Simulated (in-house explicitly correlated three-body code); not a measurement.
Two electrons around a point charge Z = 12.195. Computed variationally in 260 exponentially correlated functions with an in-house code, non-relativistic, converged to about 10⁻⁸ of the energy. Wanted, and plotted below: the bound S and P states that converged, by term and principal number n, on a logarithmic scale of binding.

The ground state is bound by 1820 eV. The n = 2 states drawn run, from the deepest, 2 ³S (444.8 eV), 2 ³P (433.0 eV), 2 ¹S (432.0 eV), 2 ¹P (423.8 eV). Exchange puts 2 ³S below 2 ¹S by 12.8 eV and 2 ³P below 2 ¹P by 9.14 eV. Quantum defects n − (Z − 1)/√(2 E(binding)): 2 ³S 0.042, 2 ³P 0.015, 2 ¹S 0.013, 2 ¹P −0.006.

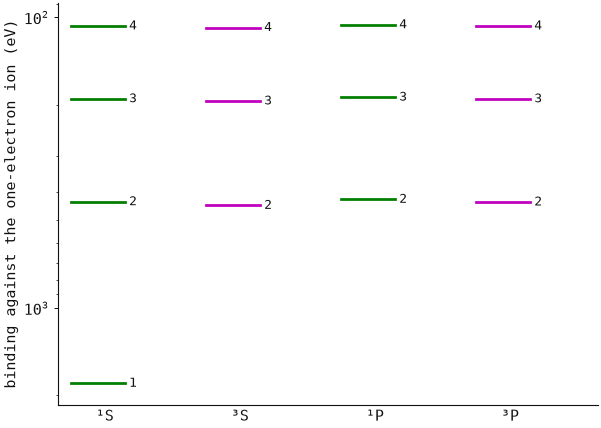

The run behind this took 23 s (wall time) on one thread of Intel Xeon 6975P-C (Granite Rapids). The host was shared with other jobs.
